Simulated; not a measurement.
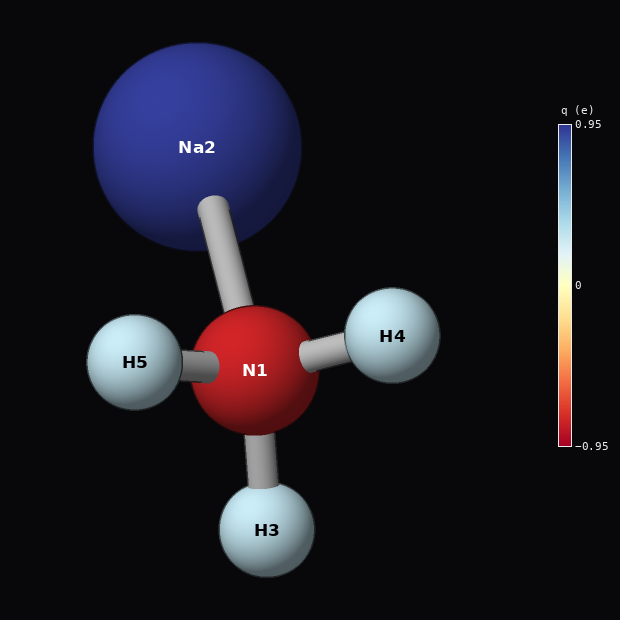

Atoms are coloured by their Mulliken charges. State: charge +1, singlet. The geometry was computed by an optimisation with PBE0-D4/def2-TZVP. No frequency run is at hand to confirm it as a minimum. Level of theory: RKS PBE0-D4/def2-TZVP.

Give the Mulliken charges atom by atom.

```csv
atom,value (e)
N1,−0.80
Na2,0.92
H3,0.29
H4,0.29
H5,0.29
```

Mulliken values depend strongly on the basis set and can even reverse the polarity of a bond.

Timing: the PBE0-D4/def2-TZVP relaxation behind this (5 atoms in its input) took 3.1 s of wall time on 2 threads of Intel Xeon Platinum 8488C. The host was shared with other jobs. The program was a development build.
